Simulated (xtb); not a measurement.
# C5H8Br (SMILES [CH2]C(C)C(=C)Br) at 3 levels

Aim: a comparison of 3 runs (GFN2-xTB, GFN0-xTB, GFN1-xTB) of C5H8Br. 

The calculation is run with xtb 6.7.1.

4 further runs of the same task are left out: 4 set aside as unsound or not needed.

### Step 1. The molecule

C5H8Br: 14 atoms, total charge 0, spin state doublet. SMILES: `[CH2]C(C)C(=C)Br`. The C1–C2 distance was set to 1.920 Å, away from the relaxed value.

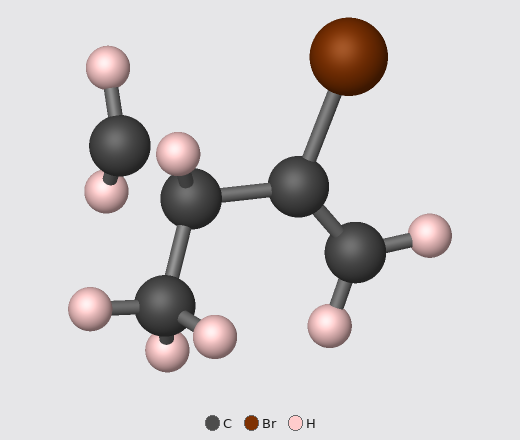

The structure, seen from a chosen angle (carbon dark grey, bromine brown, hydrogen pink).

### Step 2. Energy and forces at GFN2-xTB (run 1)

Input file coord:

```
$coord
     -1.984278571271     -3.213479274926      1.106379843911  c
     -0.051929673905     -0.154428418904      1.365478303132  c
      2.754993922569     -0.550496117365      0.821501740897  c
     -1.288831011517      1.600125596027     -0.535794048115  c
     -0.622135634749      1.970663094543     -2.915412773289  c
     -4.275656535056      3.218921686165      0.727279996323  br
     -1.550378555796     -4.546170829796     -0.359726375358  h
     -3.733824811972     -3.415018566117      2.111581861383  h
     -0.274255952467      0.680452582955      3.247456550647  h
      3.027152279038     -1.604906603122     -0.919540732243  h
      3.724574602592      1.254891530319      0.669737835829  h
      3.595336232929     -1.623671583540      2.358453792578  h
      1.027614169310      1.083398884509     -3.702181348016  h
     -1.686127031959      3.181977540429     -4.154562884990  h
$end
```

Started as:

```sh
xtb coord --grad -c 0 -u 1 --json --parallel 1 | tee xtb.out
```

The log of the run:

```text
* xtb version 6.7.1
[...]
          :  # basis functions                  38          :
[...]
          :  # electrons                        35          :
[...]
          :  Hamiltonian                  GFN2-xTB          :
[...]
          :  net charge                          0          :
          :  unpaired electrons                  1          :
[...]
   *** convergence criteria satisfied after 14 iterations ***
[...]
         ::                     SUMMARY                     ::
         :::::::::::::::::::::::::::::::::::::::::::::::::::::
         :: total energy             -18.693178514490 Eh    ::
         :: gradient norm              0.108082622317 Eh/a0 ::
         :: HOMO-LUMO gap              2.492297402188 eV    ::
         ::.................................................::
         :: SCC energy               -18.923589276479 Eh    ::
         :: -> isotropic ES            0.007112638623 Eh    ::
         :: -> anisotropic ES          0.002360182941 Eh    ::
         :: -> anisotropic XC          0.011626691680 Eh    ::
         :: -> dispersion             -0.009697447512 Eh    ::
         :: repulsion energy           0.230410761990 Eh    ::
         :: add. restraining           0.000000000000 Eh    ::
         :: total charge              -0.000000000000 e     ::
         :::::::::::::::::::::::::::::::::::::::::::::::::::::
[...]
        18        1.0000           -0.3371488              -9.1743 (HOMO)
        19                         -0.2455586              -6.6820 (LUMO)
[...]
     #   Z          covCN         q      C6AA      α(0)
     1   6          2.505    -0.116    31.103     9.110
     2   6          3.588    -0.012    21.457     6.715
     3   6          3.752    -0.105    22.560     6.773
     4   6          2.876     0.081    26.181     8.388
     5   6          2.938    -0.098    30.463     9.052
     6  35          1.079    -0.179   190.006    22.225
     7   1          0.926     0.049     2.331     2.388
     8   1          0.926     0.057     2.239     2.340
     9   1          0.924     0.061     2.189     2.314
    10   1          0.925     0.047     2.360     2.402
    11   1          0.925     0.048     2.339     2.392
    12   1          0.925     0.049     2.338     2.391
    13   1          0.926     0.056     2.245     2.343
    14   1          0.926     0.061     2.191     2.315
[...]
molecular dipole:
                 x           y           z       tot (Debye)
 q only:        0.810      -0.421      -0.175
   full:        1.138      -0.677      -0.449       3.554
molecular quadrupole (traceless):
[...]
          | TOTAL ENERGY              -18.693178514490 Eh   |
          | GRADIENT NORM               0.108082622317 Eh/α |
          | HOMO-LUMO GAP               2.492297402188 eV   |
           -------------------------------------------------
[...]
```

Standard error:

```text
normal termination of xtb
```

Run time: 0.025 s. Hardware: 1 thread of Arm Neoverse V2, shared host.

### Step 3. Energy and gradient at GFN0-xTB (run 2)

Input file xtb.inp:

```
$chrg 0
$spin 1
$end
```

Input file mol.xyz:

```xyz
14

C     -1.050035    -1.700500     0.585471
C     -0.027480    -0.081720     0.722580
C      1.457880    -0.291310     0.434720
C     -0.682020     0.846750    -0.283530
C     -0.329220     1.042830    -1.542770
Br    -2.262580     1.703380     0.384860
H     -0.820425    -2.405730    -0.190359
H     -1.975855    -1.807150     1.117401
H     -0.145130     0.360080     1.718480
H      1.601900    -0.849280    -0.486600
H      1.970960     0.664060     0.354410
H      1.902570    -0.859210     1.248040
H      0.543790     0.573310    -1.959110
H     -0.892260     1.683830    -2.198500
```

Started as:

```sh
xtb mol.xyz --gfn 0 --json --grad --input xtb.inp -P 1 > xtb.out
```

The log of the run (excerpt; [...] marks lines left out):

```text
* xtb version 6.7.1
[...]
          :  # basis functions                  46          :
[...]
          :  # electrons                        35          :
[...]
 Zeroth order Hamiltonian       ...        0 min,  0.000 sec ( 15.135%)
[...]
         ::                     SUMMARY                     ::
         :::::::::::::::::::::::::::::::::::::::::::::::::::::
         :: total energy             -18.515006143266 Eh    ::
         :: gradient norm              0.070301772493 Eh/a0 ::
         :: HOMO-LUMO gap              2.488585337263 eV    ::
         ::.................................................::
         :: H0 energy                -18.709144908739 Eh    ::
         :: repulsion energy           0.244302453791 Eh    ::
         :: electrostat energy        -0.045662850475 Eh    ::
         :: -> Gsolv                   0.000000000000 Eh    ::
         ::    -> Gsasa                0.000000000000 Eh    ::
         ::    -> Gshift               0.000000000000 Eh    ::
         :: dispersion energy         -0.004500837843 Eh    ::
         :: short-range corr.          0.000000000000 Eh    ::
         :: add. restraining           0.000000000000 Eh    ::
         :: total charge              -0.000000000000 e     ::
         :::::::::::::::::::::::::::::::::::::::::::::::::::::
[...]
        18        1.0000           -0.3701255             -10.0716 (HOMO)
        19                         -0.2786716              -7.5830 (LUMO)
[...]
          | TOTAL ENERGY              -18.515006143266 Eh   |
          | GRADIENT NORM               0.070301772493 Eh/α |
          | HOMO-LUMO GAP               2.488585337263 eV   |
           -------------------------------------------------
[...]
```

Standard error:

```text
normal termination of xtb
```

Run time: 0.021 s. Hardware: 1 thread of Arm Neoverse V2, shared host.

### Step 4. Energy and gradient at GFN1-xTB (run 3)

Input file geom.xyz:

```xyz
14
start
C     -1.050035    -1.700500     0.585471
C     -0.027480    -0.081720     0.722580
C      1.457880    -0.291310     0.434720
C     -0.682020     0.846750    -0.283530
C     -0.329220     1.042830    -1.542770
Br    -2.262580     1.703380     0.384860
H     -0.820425    -2.405730    -0.190359
H     -1.975855    -1.807150     1.117401
H     -0.145130     0.360080     1.718480
H      1.601900    -0.849280    -0.486600
H      1.970960     0.664060     0.354410
H      1.902570    -0.859210     1.248040
H      0.543790     0.573310    -1.959110
H     -0.892260     1.683830    -2.198500
```

Started as:

```sh
xtb --grad --gfn 1 --uhf 1 -- geom.xyz | tee xtb.out
```

The log of the run:

```text
* xtb version 6.7.1
[...]
          :  # basis functions                  46          :
[...]
          :  # electrons                        35          :
[...]
          :  Hamiltonian                  GFN1-xTB          :
[...]
          :  net charge                          0          :
          :  unpaired electrons                  1          :
[...]
   *** convergence criteria satisfied after 10 iterations ***
[...]
         ::                     SUMMARY                     ::
         :::::::::::::::::::::::::::::::::::::::::::::::::::::
         :: total energy             -18.598609989381 Eh    ::
         :: gradient norm              0.111854026114 Eh/a0 ::
         :: HOMO-LUMO gap              2.650021688745 eV    ::
         ::.................................................::
         :: SCC energy               -18.820445663308 Eh    ::
         :: -> electrostatic           0.002969361930 Eh    ::
         :: repulsion energy           0.227814605362 Eh    ::
         :: dispersion energy         -0.005978931436 Eh    ::
         :: halogen bond corr.         0.000000000000 Eh    ::
         :: add. restraining           0.000000000000 Eh    ::
         :: total charge              -0.000000000000 e     ::
         :::::::::::::::::::::::::::::::::::::::::::::::::::::
[...]
        18        1.0000           -0.3620070              -9.8507 (HOMO)
        19                         -0.2646205              -7.2007 (LUMO)
[...]
     #   Z sym  total        # sym  WBO       # sym  WBO       # sym  WBO
 ---------------------------------------------------------------------------
     1   6      3.037 --     7      0.995     8      0.995     2      0.914
     2   6      3.980 --     4      1.029     3      1.015     9      0.980
                             1      0.914
     3   6      3.996 --     2      1.015    12      0.985    10      0.984
                            11      0.977
     4   6      3.953 --     5      1.898     2      1.029     6      0.984
     5   6      3.993 --     4      1.898    14      0.977    13      0.966
     6  35      1.127 --     4      0.984
     7   1      1.008 --     1      0.995
     8   1      1.010 --     1      0.995
     9   1      1.023 --     2      0.980
    10   1      1.007 --     3      0.984
    11   1      1.004 --     3      0.977
[...]
          | TOTAL ENERGY              -18.598609989381 Eh   |
          | GRADIENT NORM               0.111854026114 Eh/α |
          | HOMO-LUMO GAP               2.650021688745 eV   |
           -------------------------------------------------
[...]
```

Standard error:

```text
normal termination of xtb
```

Run time: 0.025 s. Hardware: 1 thread of Arm Neoverse V2, shared host.

### Step 5. The series

| run | level | energy (Eh) | dipole moment (D) | HOMO energy (eV) | LUMO energy (eV) | wall time |
| --- | --- | --- | --- | --- | --- | --- |
| 1 | GFN2-xTB | -18.693179 | 3.55 | -9.17 | -6.68 | 0.025 s |
| 2 | GFN0-xTB | -18.515006 | 1.58 | -10.07 | -7.58 | 0.021 s |
| 3 | GFN1-xTB | -18.598610 | 1.61 | -9.85 | -7.20 | 0.025 s |

### Step 6. Results

```
                          quantity          value
               run 3: total energy   -18.59861 Eh
              run 3: dipole moment         1.61 D
run 3: HOMO energy (partly filled)       -9.85 eV
                run 3: LUMO energy       -7.20 eV
          run 3: dispersion energy  -15.70 kJ/mol
   run 3: largest force on an atom     4.429 eV/Å
```

What this shows: The dipole moment (its size) runs from 1.58 D (GFN0-xTB) to 3.55 D (GFN2-xTB). Force-field and semi-empirical energies have zeros of their own, so their totals don't compare. All runs together took 0.071 s, the longest 0.025 s.
